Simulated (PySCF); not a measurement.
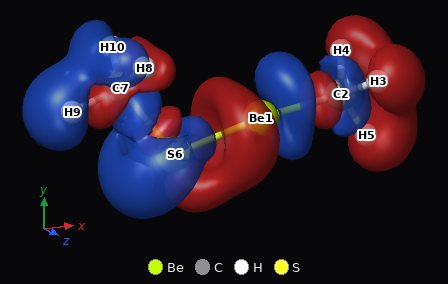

BeMe(SMe) (C$_{2}$H$_{6}$BeS). Change of the electron density in a uniform field of 0.10 V/Å, surfaces at ±0.0008 e/Å³ (blue: gain, red: loss).

Level of theory: BLYP/def2-SVPD (PySCF), at a geometry from GFN2-xTB. No frequency check shows the geometry to be a minimum. GFN2-xTB bond lengths at metals and heavier atoms can be off by up to 0.1 Å and shapes distorted, which carries into these values.

The field was applied in both directions; the picture shows the one opposite to the script's first.

> Along which Cartesian direction does the field point?

Along +x: electrons gather on the −x side, against the field.

> What dipole is induced, and what polarisability does it imply?

The induced dipole is 0.43 D (along the field); α along this axis, from the fields in both directions, is 85 bohr³ (12.6 Å³).

The PySCF run behind this (10 atoms in its input) took 67 s of wall time on one thread of Intel Xeon at 2.5 GHz (Skylake/Cascade Lake). The host was shared with other jobs.
